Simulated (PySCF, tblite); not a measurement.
# C2H4BCl3Ge: geometry, infrared bands and NMR shifts

Wanted: the infrared bands and NMR shifts of C2H4BCl3Ge (`C=[CH][Ge@H]([Cl])[B](Cl)Cl`), by calculation.

Computed with tblite 0.8.0 and PySCF 2.14.0, with density-fitted response routines of our own, on a single molecule in the gas phase. Atoms count from 0, in the outputs and in this text.

## Step 1: The molecule as given

11 atoms, charge 0, multiplicity 1; geometry from: force field or distance geometry start.

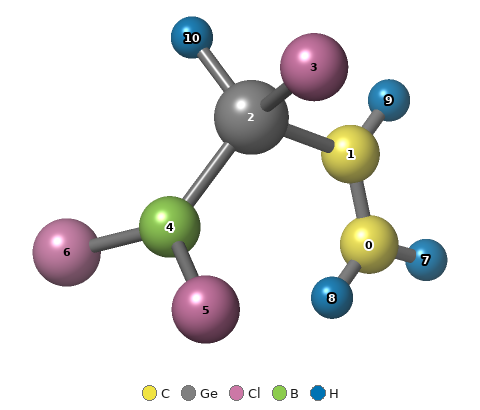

The starting geometry (carbon yellow, germanium grey, chlorine pink, boron green, hydrogen blue), atoms numbered.

## Step 2: Optimising the geometry with GFN2-xTB

What the job is given:

```
{"job": {"kind": "relax", "xc": "GFN2-xTB", "basis": "xTB"}, "charge": 0, "multiplicity": 1}
C     -1.372500     0.032200    -1.158300
C     -1.240700    -0.617800    -0.013900
Ge     0.350900    -0.322300     1.050000
Cl    -0.140100     0.995100     2.691900
B      1.765700     0.524600    -0.060000
Cl     1.746100     2.332900    -0.299300
Cl     2.960100    -0.516400    -0.993100
H     -2.298400    -0.180700    -1.702500
H     -0.634700     0.722800    -1.507400
H     -2.001500    -1.317000     0.335900
H      0.870500    -1.650800     1.630600
```

Started as:

```sh
OMP_NUM_THREADS=1 python probes_run.py task.json out
```

This one command runs all jobs of the session in turn.

Standard output:

```text
step      E/eV     max force
  0    -630.68422    2.304
  1    -630.88520    1.574
  2    -631.03918    0.750
  3    -631.05622    0.383
  4    -631.07786    0.232
  5    -631.08524    0.268
  6    -631.09058    0.280
  7    -631.09550    0.206
  8    -631.10002    0.160
  9    -631.10313    0.174
 10    -631.10501    0.180
 11    -631.10653    0.142
 12    -631.10774    0.095
 13    -631.10873    0.110
 14    -631.10973    0.099
 15    -631.11070    0.091
 16    -631.11138    0.071
 17    -631.11178    0.059
 18    -631.11215    0.055
 19    -631.11266    0.068
 20    -631.11338    0.103
 21    -631.11424    0.117
 22    -631.11510    0.098
 23    -631.11592    0.083
 24    -631.11684    0.095
 25    -631.11792    0.105
 26    -631.11901    0.105
 27    -631.11985    0.083
 28    -631.12040    0.064
 29    -631.12084    0.064
 30    -631.12135    0.075
 31    -631.12195    0.077
 32    -631.12251    0.055
 33    -631.12291    0.052
 34    -631.12324    0.061
 35    -631.12368    0.092
 36    -631.12433    0.112
 37    -631.12509    0.098
 38    -631.12567    0.052
 39    -631.12596    0.036
 40    -631.12610    0.034
 41    -631.12622    0.026
 42    -631.12632    0.024
 43    -631.12638    0.014
 44    -631.12642    0.016
 45    -631.12644    0.016
 46    -631.12648    0.017
 47    -631.12654    0.022
 48    -631.12660    0.020
 49    -631.12666    0.021
 50    -631.12672    0.020
 51    -631.12679    0.024
 52    -631.12689    0.028
 53    -631.12703    0.037
 54    -631.12720    0.049
 55    -631.12739    0.042
 56    -631.12755    0.034
 57    -631.12767    0.029
 58    -631.12775    0.028
 59    -631.12781    0.027
 60    -631.12787    0.018
 61    -631.12792    0.020
 62    -631.12799    0.025
 63    -631.12808    0.041
 64    -631.12820    0.043
 65    -631.12832    0.029
 66    -631.12840    0.024
 67    -631.12846    0.022
 68    -631.12854    0.039
 69    -631.12869    0.053
 70    -631.12895    0.058
 71    -631.12931    0.058
 72    -631.12968    0.058
 73    -631.13008    0.060
 74    -631.13055    0.061
 75    -631.13047    0.145
 76    -631.13149    0.057
 77    -631.13193    0.060
 78    -631.13246    0.101
 79    -631.13287    0.036
 80    -631.13305    0.033
 81    -631.13331    0.072
 82    -631.13353    0.028
 83    -631.13369    0.027
 84    -631.13389    0.029
 85    -631.13404    0.022
 86    -631.13410    0.019
 87    -631.13415    0.019
 88    -631.13420    0.020
 89    -631.13428    0.025
 90    -631.13441    0.033
 91    -631.13457    0.032
 92    -631.13468    0.016
 93    -631.13473    0.011
 94    -631.13474    0.010
 95    -631.13474    0.010
 96    -631.13475    0.010
```

The steps of the relaxation: (not every step is listed)

```
step  energy from step 0 (eV)  largest force (eV/Å)
   0                   0.0000                2.3041
   1                  -0.2010                1.5744
   2                  -0.3550                0.7502
   3                  -0.3720                0.3831
   4                  -0.3936                0.2315
   5                  -0.4010                0.2676
   6                  -0.4064                0.2802
   7                  -0.4113                0.2062
   8                  -0.4158                0.1600
  16                  -0.4272                0.0710
  24                  -0.4326                0.0945
  32                  -0.4383                0.0550
  40                  -0.4419                0.0339
  48                  -0.4424                0.0197
  56                  -0.4433                0.0341
  64                  -0.4440                0.0431
  72                  -0.4455                0.0585
  80                  -0.4488                0.0334
  88                  -0.4500                0.0197
  91                  -0.4504                0.0324
  92                  -0.4505                0.0161
  93                  -0.4505                0.0108
  94                  -0.4505                0.0097
  95                  -0.4505                0.0100
  96                  -0.4505                0.0103
```

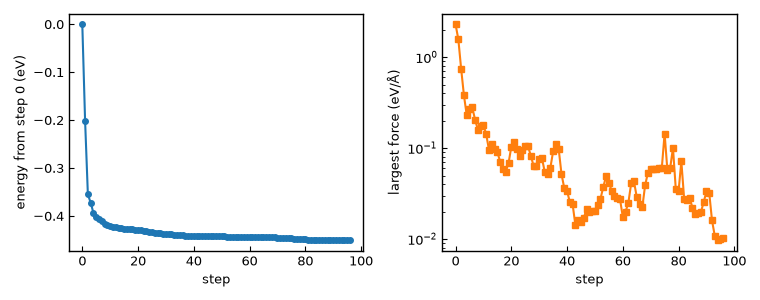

Energy and force, step by step.

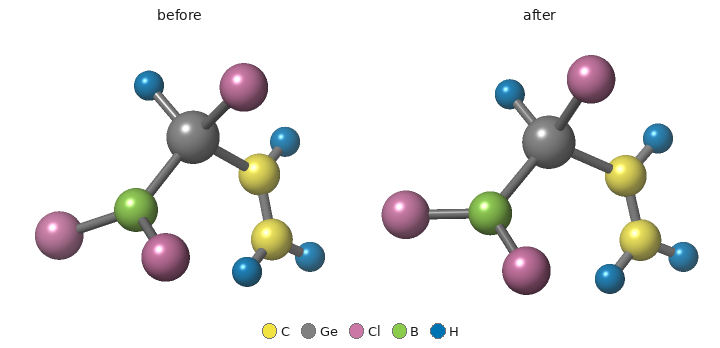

Before and after, at one scale.

Close pairs (by a distance rule), those that changed most:

```
   bond  before (Å)  after (Å)  change (Å)
 B4–Cl6       1.839      1.701      -0.137
 B4–Cl5       1.824      1.703      -0.121
 Ge2–B4       1.988      2.065      +0.077
 C1–Ge2       1.937      1.970      +0.033
Ge2–Cl3       2.162      2.130      -0.031
Ge2–H10       1.540      1.524      -0.016
  C0–H7       1.095      1.080      -0.015
  C0–H8       1.069      1.080      +0.010
```

The final coordinates are the input of the step that follows.

## Step 3: Harmonic vibrations with GFN2-xTB

What the job is given:

```
{"job": {"kind": "ir", "xc": "GFN2-xTB", "basis": "xTB"}, "charge": 0, "multiplicity": 1}
C     -1.554247    -0.014979    -1.191884
C     -1.316808    -0.501324     0.015436
Ge     0.424308    -0.393453     0.930156
Cl     0.035289     0.653102     2.744322
B      1.931127     0.598524    -0.074381
Cl     1.665646     2.178817    -0.650092
Cl     3.445939    -0.135905    -0.319690
H     -2.524242    -0.080330    -1.661649
H     -0.783004     0.471540    -1.769762
H     -2.120404    -0.975609     0.564734
H      0.801820    -1.797711     1.386845
```

Standard output:

```text
mode    cm-1     km/mol
  1      14.0      0.22
  2      42.9      0.14
  3      58.2      1.00
  4      63.8      1.21
  5     115.7      1.85
  6     161.9      0.44
  7     187.2      9.78
  8     290.5      7.87
  9     336.5      5.40
 10     356.1      6.02
 11     367.1     28.95
 12     469.9     27.38
 13     541.3     19.39
 14     641.4    188.94
 15     667.2    157.92
 16     764.4     22.28
 17     772.4     33.22
 18     917.9     14.52
 19     991.6      7.00
 20    1018.3     15.83
 21    1235.7     10.53
 22    1403.9      3.37
 23    1652.6      2.30
 24    1834.2    396.16
 25    3025.7     24.83
 26    3066.6     20.19
 27    3087.4     47.13
```

The strongest bands and the atoms that carry them (share of the mass-weighted mode):

```
cm⁻¹  km/mol                                atoms
 367    28.9          Cl3 33 %, Ge2 31 %, B4 24 %
 470    27.4  C1 31 %, H7 27 %, H8 16 %, H10 11 %
 641   188.9                             H10 90 %
 667   157.9                             H10 84 %
 772    33.2                    B4 80 %, Cl6 14 %
1834   396.2                             H10 99 %
3026    24.8                              H9 91 %
3087    47.1                     H8 46 %, H7 43 %
```

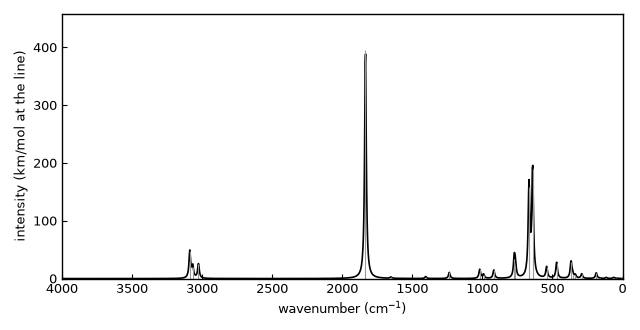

The infrared spectrum from these modes, unscaled. Lines are broadened to a width of 14 cm⁻¹ (Lorentzian).

## Step 4: NMR shieldings: PBE0/pcSseg-1

Settings changed since step 3:

```diff
@@ -1,2 +1,2 @@
-{"job": {"kind": "ir", "xc": "GFN2-xTB", "basis": "xTB"}, "charge": 0, "multiplicity": 1}
+{"job": {"kind": "nmr", "xc": "PBE0", "basis": "pcSseg-1"}, "charge": 0, "multiplicity": 1}
 C     -1.554247    -0.014979    -1.191884
```

Method: GIAO PBE0/pcSseg-1 NMR shielding, non-relativistic, gas phase.

Standard output:

```text
coarse grid: 51792 points
cycle   1  E = -3559.9379231420  dE =  1.553e-01  |g| = 9.446e-01  |ddm| = 3.278e+00
cycle   2  E = -3559.8704657114  dE =  6.746e-02  |g| = 1.070e+00  |ddm| = 1.255e+00
cycle   3  E = -3560.0252842135  dE = -1.548e-01  |g| = 1.167e-01  |ddm| = 8.513e-01
cycle   4  E = -3560.0282421964  dE = -2.958e-03  |g| = 5.050e-02  |ddm| = 1.551e-01
cycle   5  E = -3560.0289053445  dE = -6.631e-04  |g| = 6.891e-03  |ddm| = 4.901e-02
cycle   6  E = -3560.0289164402  dE = -1.110e-05  |g| = 1.862e-03  |ddm| = 8.996e-03
cycle   7  E = -3560.0289171256  dE = -6.853e-07  |g| = 8.031e-04  |ddm| = 2.054e-03
final grid: 103392 points
cycle   8  E = -3560.0288737961  dE =  3.139e-07  |g| = 1.418e-03  |ddm| = 2.268e-03
cycle   9  E = -3560.0288726303  dE =  1.166e-06  |g| = 2.546e-03  |ddm| = 2.945e-03
cycle  10  E = -3560.0288743196  dE = -1.689e-06  |g| = 7.560e-05  |ddm| = 1.880e-03
cycle  11  E = -3560.0288743208  dE = -1.275e-09  |g| = 1.098e-05  |ddm| = 8.275e-05
cycle  12  E = -3560.0288743209  dE = -2.910e-11  |g| = 1.707e-06  |ddm| = 1.146e-05
converged SCF energy = -3560.0288743209

GIAO shielding tensors (ppm)
atom      isotropic    diamagn.    paramagn.     s11        s22        s33       span
  0 C       45.241     255.057    -209.816    -75.384     48.625    162.483    237.867
  1 C       40.512     259.357    -218.845    -75.284     37.564    159.256    234.540
  2 Ge    1395.816    2753.605   -1357.789   1342.505   1396.325   1448.616    106.110
  3 Cl    1007.660    1148.004    -140.345    965.990   1024.367   1032.622     66.632
  4 B       30.191     191.717    -161.525    -23.935     19.606     94.903    118.838
  5 Cl     558.703    1147.735    -589.032    184.667    579.876    911.564    726.897
  6 Cl     556.458    1146.685    -590.227    185.162    594.329    889.884    704.722
  7 H       25.200      28.694      -3.494     22.549     24.179     28.872      6.322
  8 H       25.618      32.318      -6.700     22.142     24.277     30.436      8.294
  9 H       24.992      30.546      -5.554     22.768     23.908     28.300      5.532
 10 H       26.152      27.820      -1.669     19.709     21.367     37.379     17.669
```

It took 69 s on 1 thread of Arm Neoverse N1, shared host; peak memory 0.89 GiB.

The references, computed at this level on geometries of the same kind, shield at (ppm): 1H TMS 31.72, 13C TMS 186.9, 11B BF3·OEt2 100.1, 73Ge GeMe4 1331, 35Cl HCl 950. Their shielding less the atom's gives the shift. The references are single molecules in the gas phase. Atoms listed in one row are averaged.

```
   atoms                                 environment  σ (ppm)  δ (ppm)
      C1                                   alkene CH     40.5    146.4
      C0                        terminal =CH2 carbon     45.2    141.7
      H9                    hydrogen on an alkene CH    24.99     6.72
      H7          hydrogen on a terminal =CH2 carbon    25.20     6.52
      H8          hydrogen on a terminal =CH2 carbon    25.62     6.10
     H10  hydrogen on a germanium bonded to C, B, Cl    26.15     5.57
     Ge2             germanium bonded to C, B, Cl, H     1396      -65
Cl5, Cl6                        chlorine bonded to B      558      392
     Cl3                       chlorine bonded to Ge     1008      -58
      B4                    boron bonded to 2 Cl, Ge     30.2     69.9
```

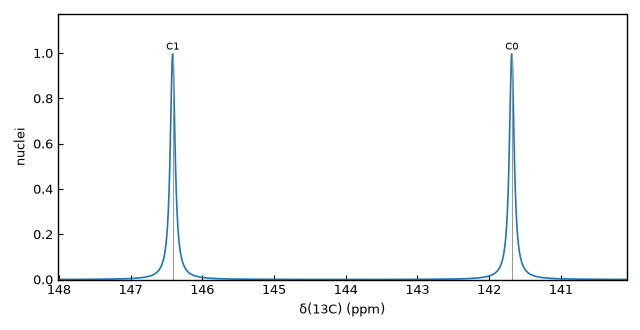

13C lines at the computed shifts, without couplings. Lines are broadened to a width of 0.08 ppm (Lorentzian).

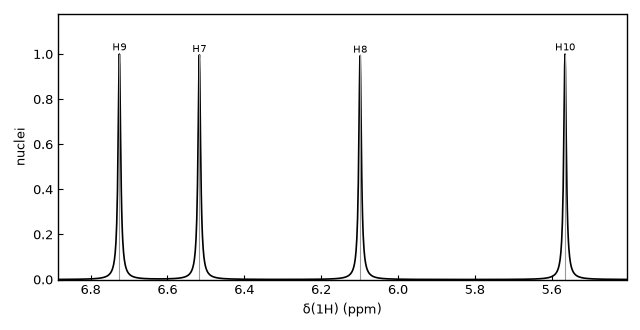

1H lines at the computed shifts, without couplings. Lines are broadened to a width of 0.01 ppm (Lorentzian).

The run also stored atomic charges by several schemes (e):

```
   atoms  Mulliken    IAO  Hirshfeld  ESP fit
      C0     -0.12  -0.27      -0.09    -0.36
      C1     -0.49  -0.38      -0.13    -0.21
     Ge2      0.58   0.69       0.29     0.27
     Cl3     -0.34  -0.32      -0.18    -0.22
      B4      0.20  -0.12       0.08     0.17
Cl5, Cl6     -0.12   0.01      -0.02    -0.06
```

Mulliken charges:

```
atom  value (e)
  C0      -0.12
  C1      -0.49
 Ge2       0.58
 Cl3      -0.34
  B4       0.20
 Cl5      -0.12
 Cl6      -0.12
  H7       0.13
  H8       0.12
  H9       0.13
 H10       0.04
```

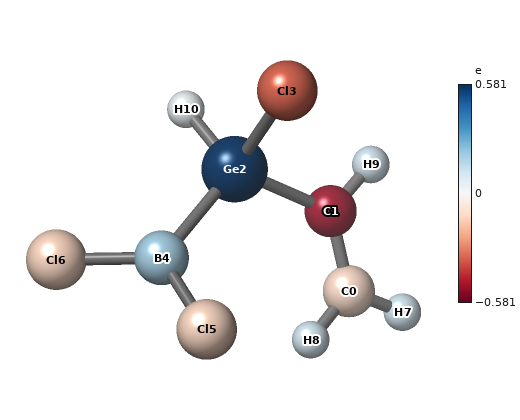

Mulliken charges, as colours on the atoms.

Mayer bond orders: C0–C1 1.95, C1–Ge2 0.89, Ge2–Cl3 0.94, Ge2–B4 0.89, B4–Cl5 1.19, B4–Cl6 1.21.

Orbitals, density, ELF and potential are computed afterwards from the orbital file.

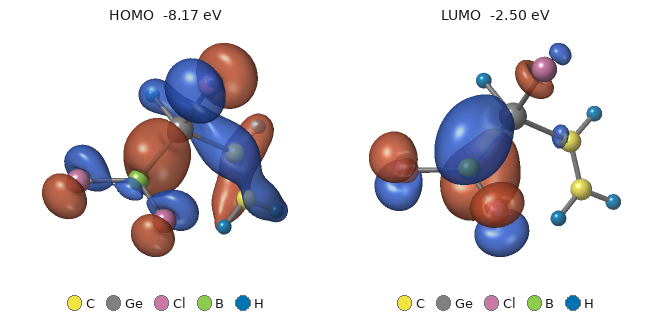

Frontier orbitals at PBE0/pcSseg-1; each surface holds 70 % of the orbital's density, blue and red mark the sign.

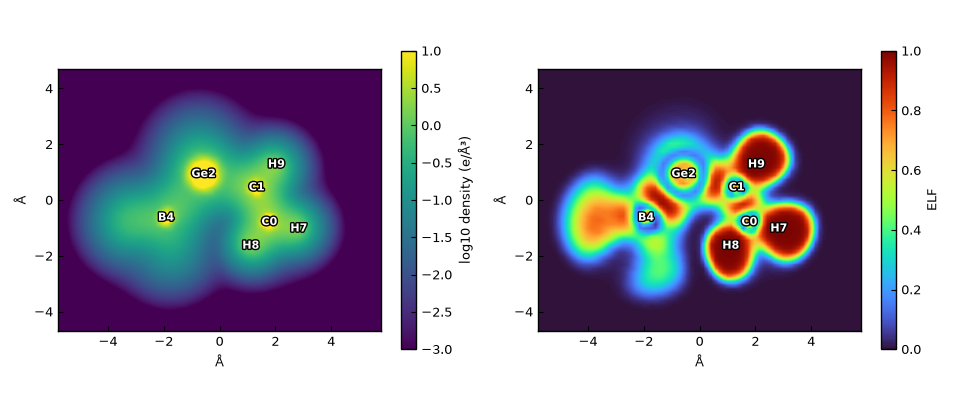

Density (left) and ELF (right) in a plane through or near 7 of the atoms.

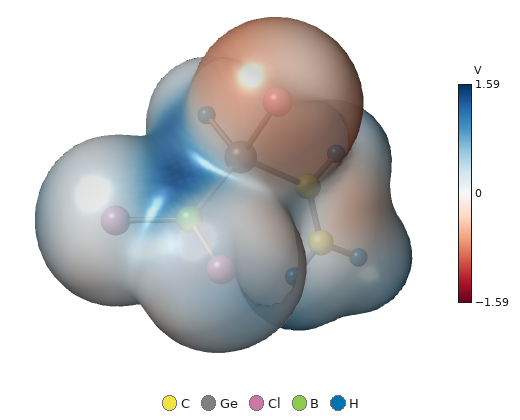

Electrostatic potential on the surface of density 0.002 e/bohr³; red is low, blue high. It runs from -0.70 V near Cl3 to 1.59 V near B4.

## Step 5: Summary of results

```
                                                                quantity                       value
                               strongest single infrared mode (GFN2-xTB)       1834 cm⁻¹, 396 km/mol
                                            zero-point energy (GFN2-xTB)               34.4 kcal/mol
                                  13C shifts against TMS (PBE0/pcSseg-1)            146.4, 141.7 ppm
                                   1H shifts against TMS (PBE0/pcSseg-1)  6.72, 6.52, 6.10, 5.57 ppm
                               73Ge shifts against GeMe4 (PBE0/pcSseg-1)                     -65 ppm
35Cl shifts against HCl (PBE0/pcSseg-1, means over atoms taken as alike)                392, -58 ppm
                             11B shifts against BF3·OEt2 (PBE0/pcSseg-1)                    69.9 ppm
                                   surface potential, least and greatest          -0.70 V and 1.59 V
```

In words: The optimisation took 96 steps and gained 0.451 eV; among the close pairs (by a distance rule), B4–Cl6 changed most, from 1.839 to 1.701 Å. No mode is imaginary among the 27: a minimum at this level. The strongest single mode, at 1834 cm⁻¹, moves mainly H10. GFN2-xTB is a fitted tight-binding method: band positions and strengths are rough. Its intensities can rank the bands wrongly. C1 (alkene CH) lies farthest downfield among carbon, at 146.4 ppm; an sp2 carbon of a C=C bond. The most deshielded hydrogen is H9 (hydrogen on an alkene CH), at 6.72 ppm: attached to an sp2 carbon and in the plane of the double bond. At PBE0/pcSseg-1: The widest tensor belongs to Cl5, Cl6: span 716 ppm, with a paramagnetic part of -590 ppm. At PBE0/pcSseg-1, counted by nearest atom on the grid, the HOMO lies on Cl3 29 %; B4 15 %, the LUMO on B4 54 %; Cl5, Cl6 about 13 % each. Spin-orbit coupling is left out, which matters for shieldings and couplings at and beside the heavy atoms.
